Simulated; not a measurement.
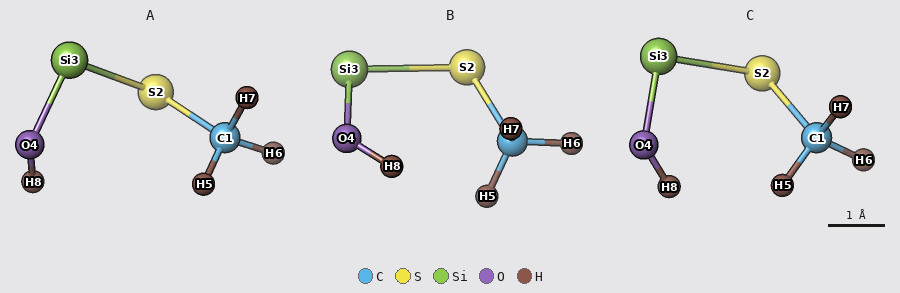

3 geometries from one relaxation of CH4OSSi, in shuffled order. Style: ball-and-stick. Shown face on.

The run was meant to prepare an end point of a later path (torsion) calculation, from a guessed geometry; whether the relaxed structure still is that end point isn't judged here.

Theory: RKS PBE-D4/def2-SVP. Settings: no spin polarisation; force threshold 0.015 eV/Å; at most 40 steps.

Question: Order the frames from highest to lowest energy.

Answer: A, C, B. They are steps 0, 5, 17, at +65.0 kJ/mol, +24.1 kJ/mol relative to the last. Over 17 geometry steps the energy falls by 65.0 kJ/mol. The largest force component goes from 2.5 to 0.011 eV/Å. The largest move after the best rigid fit is that of H8, 1.45 Å. Largest moves by element: H 1.45 Å, Si 0.87 Å, S 0.49 Å, O 0.33 Å, C 0.23 Å. Near-neighbour distances that change, for instance: C1–S2 1.787 → 1.834 Å, C1–H5 1.066 → 1.110 Å, O4–H8 0.937 → 0.977 Å, S2–Si3 2.161 → 2.198 Å. Bond angles that change, for instance: S2–C1–H6 113.2° → 107.5°, H5–C1–H7 105.4° → 110.1°, H6–C1–H7 104.2° → 108.1°. Among other motions, groups turn about S2–Si3 by about 75°, Si3–O4 by about 25°. Cost: 41 s on 1 thread of AMD EPYC 7R43 64-Core Processor (Zen 3), with other jobs on the host, peak memory 0.16 GiB.
